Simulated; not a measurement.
# Which axis? Three views of PtC

PtC (space group P6₃mc, No. 186); a = 3.179 Å and c = 5.812 Å. Cell and atoms were relaxed with PBEsol.

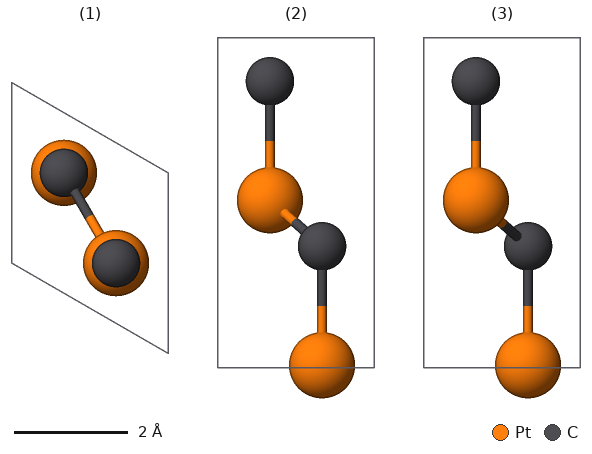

## Exercises

1. Which panel looks down c?

## Answers

1. Panel (1). Down c the outline of a hexagonal cell is a rhombus with angles of 60° and 120°, 3.18 Å on a side. The other two show rectangles of 2.75 by 5.81 Å, since a and b make an angle of 120° and so one of them is seen foreshortened.

Atoms that lie behind one another merge in such a view: the 4 balls drawn show at 4 places down a, 4 places down b and 2 places down c.

The structure was constructed for the calculation and doesn't come from an experiment.

Cost of the run (cell relaxation, PBEsol, PtC, 4 atoms, k-mesh 15×15×8, cutoff 420 eV): 41 s of wall time on 2 threads of Intel Xeon Platinum 8259CL at 2.50GHz (Skylake/Cascade Lake), shared host.
